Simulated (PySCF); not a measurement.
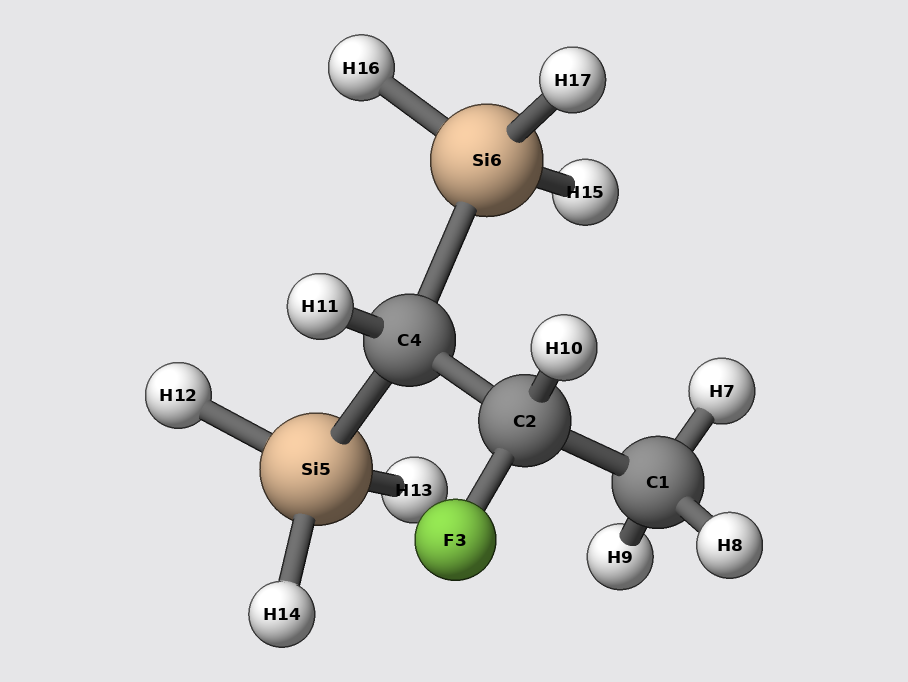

Computed geometry: GFN2-xTB optimisation. No frequency run is at hand to confirm it as a minimum. Properties computed with GIAO PBE0/pcSseg-1 NMR shielding, non-relativistic, gas phase (PySCF 2.14.0). Principal shieldings σ11 ≤ σ22 ≤ σ33, span Ω = σ33 − σ11, skew κ = 3(σiso − σ22)/Ω.

Give the shielding tensors of the F atoms.

```tsv
atom	σ11	σ22	σ33	σiso	Ω	κ
F3	294.7	347.1	386.0	342.6	91.3	−0.15
```

Shieldings and span in ppm.

The geometry is semi-empirical. Around Si such bond lengths and angles can be off by a tenth of an ångström or more and by several degrees, and values that hang on the shape move with them.

Cost: the PBE0/pcSseg-1 NMR shielding run behind this (17 atoms in its input) took 33 s on one thread of Arm Neoverse V1, with a peak memory of 0.79 GiB. The host was shared, so the time is rough.
